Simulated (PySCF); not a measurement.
**C2H2Cl2F: geometry relaxation**

System: C2H2Cl2F, multiplicity 2, SMILES FC[C](Cl)Cl.
Method: PBE0-D3(BJ)/def2-SVP geometry optimisation, gas phase (PySCF 2.14.0).

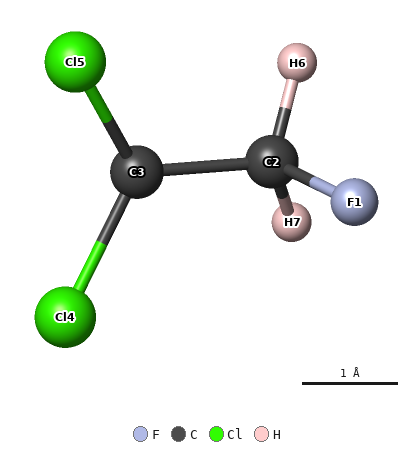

Fig. 1: The input geometry (ball-and-stick view, seen at a tilt; atoms are numbered from 1 in the order of the input). Bond lengths as drawn: C–C 1.48 Å, C–Cl 1.70 Å, C–F 1.39 Å and C–H 1.09 Å.

The input
```
{"job": {"xc": "PBE0", "basis": "def2-SVP", "d3": "d3bj", "grid": 1, "kind": "geom"}, "charge": 0, "multiplicity": 2}
F      1.141409     0.540963     1.047197
C      0.805380    -0.299059    -0.011058
C     -0.563445    -0.049015    -0.517285
Cl    -1.894306    -0.653638     0.356988
Cl    -0.845264     1.313898    -1.498420
H      1.548105    -0.107457    -0.791738
H      0.895517    -1.318803     0.375564
```

The first line tells a small driver script what to run in PySCF; the rest is the geometry in Å.

Machine: 1 CPU thread, shared host.

Run as:
```bash
OMP_NUM_THREADS=1 python <driver script> task.json out
```

What the program printed
```
step   0  E = -1096.68427530  max force = 0.012586
step   1  E = -1096.68491443  max force = 0.005867
step   2  E = -1096.68499240  max force = 0.002713
step   3  E = -1096.68504443  max force = 0.002197
step   4  E = -1096.68505562  max force = 0.000412
optimisation converged
```

Trajectory as extended XYZ (Å, eV, eV/Å), 5 frames, from step=0 to step=4
```
7
Properties=species:S:1:pos:R:3:forces:R:3 step=0 energy=-29842.29916
F     1.1414    0.5410    1.0472   -0.2368  -0.0323  -0.1590
C     0.8054   -0.2991   -0.0111    0.2192   0.5151   0.6472
C    -0.5635   -0.0490   -0.5173    0.1721  -0.0354   0.0584
Cl   -1.8943   -0.6536    0.3570   -0.0984  -0.1020   0.0787
Cl   -0.8453    1.3139   -1.4984    0.0090   0.1127  -0.1158
H     1.5481   -0.1075   -0.7917    0.0146  -0.1405  -0.3395
H     0.8955   -1.3188    0.3756   -0.0796  -0.3176  -0.1701
7
Properties=species:S:1:pos:R:3:forces:R:3 step=1 energy=-29842.31655
F     0.8674    0.7241    1.1224    0.0932   0.0525   0.0896
C     0.8133   -0.1921    0.1052   -0.3017  -0.1235  -0.2736
C    -0.4965   -0.1558   -0.6007    0.0611   0.0203   0.0843
Cl   -1.8506   -0.8922    0.1389    0.0010  -0.0076  -0.0131
Cl   -0.8076    1.1228   -1.6913   -0.0066  -0.0010  -0.0197
H     1.6051    0.0257   -0.6296    0.0723   0.0215   0.0768
H     0.9522   -1.2057    0.5153    0.0807   0.0378   0.0557
7
Properties=species:S:1:pos:R:3:forces:R:3 step=2 energy=-29842.31867
F     1.0534    0.6679    1.0586   -0.0026   0.0160   0.0326
C     0.8183   -0.2273    0.0406    0.1395  -0.0469  -0.0470
C    -0.5450   -0.0965   -0.5200   -0.0464  -0.0208  -0.0453
Cl   -1.8627   -0.8139    0.2970    0.0110   0.0234  -0.0125
Cl   -0.8897    1.1962   -1.5832   -0.0071  -0.0233   0.0291
H     1.5576   -0.0483   -0.7601   -0.0617   0.0073   0.0369
H     0.9537   -1.2511    0.4292   -0.0327   0.0443   0.0062
7
Properties=species:S:1:pos:R:3:forces:R:3 step=3 energy=-29842.32009
F     0.9001    0.8093    1.0627   -0.0156  -0.0827  -0.0625
C     0.8173   -0.1613    0.0858    0.0140   0.1130   0.0646
C    -0.5120   -0.1870   -0.5667   -0.0298   0.0160  -0.0187
Cl   -1.8168   -0.9674    0.2120    0.0114   0.0030   0.0064
Cl   -0.9000    1.0281   -1.7039    0.0010  -0.0121   0.0043
H     1.5864    0.0476   -0.6750    0.0068  -0.0156  -0.0055
H     1.0105   -1.1422    0.5468    0.0122  -0.0217   0.0114
7
Properties=species:S:1:pos:R:3:forces:R:3 step=4 energy=-29842.32039
F     0.9134    0.8061    1.0528    0.0000   0.0114   0.0137
C     0.8209   -0.1594    0.0772   -0.0212  -0.0122  -0.0094
C    -0.5183   -0.1881   -0.5582    0.0174   0.0075   0.0062
Cl   -1.8125   -0.9547    0.2510   -0.0007  -0.0037   0.0053
Cl   -0.9199    1.0165   -1.7008   -0.0050   0.0021  -0.0083
H     1.5796    0.0485   -0.6943    0.0053  -0.0020  -0.0069
H     1.0218   -1.1420    0.5337    0.0041  -0.0031  -0.0007
```

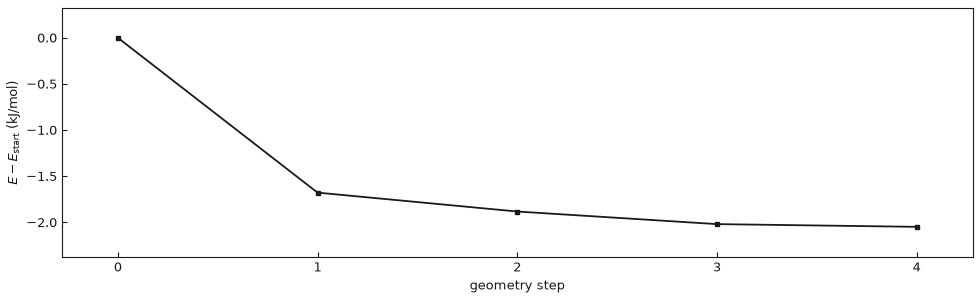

Fig. 2: Progress of the relaxation, step by step (steps are counted from 0).

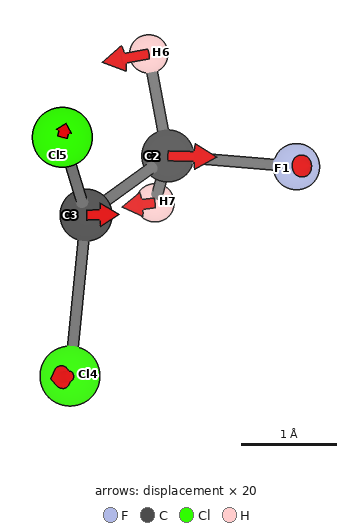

Fig. 3: The starting structure with the displacements as red arrows, magnified 20 times (ball-and-stick view, seen at a tilt). The two geometries are laid on each other by the best rigid fit. The energy falls by 2.05 kJ/mol in 4 geometry steps. Largest force component: 0.65 eV/Å at the start, 0.021 eV/Å at the end. C2 moves most after the best rigid fit: 0.027 Å. By element the largest moves are C 0.027 Å, H 0.026 Å, Cl 0.017 Å, F 0.015 Å. Among the contacts that change: F1–C2 1.392 → 1.376 Å, C2–H6 1.094 → 1.102 Å, C3–Cl4 1.703 → 1.708 Å. Among the angles that change: F1–C2–H6 105.8° → 108.5°. (Atoms are counted from 1 in the order of the input.)

Key numbers

```tsv
quantity	value
outcome	converged
total energy	−1096.685056 hartree
⟨S²⟩	0.755
dipole moment	1.46 D
point group	Cs
wall time	28 s
peak memory	0.41 GiB
```

Hardware used: one thread of Intel Xeon Platinum 8259CL. The machine was shared with other jobs.
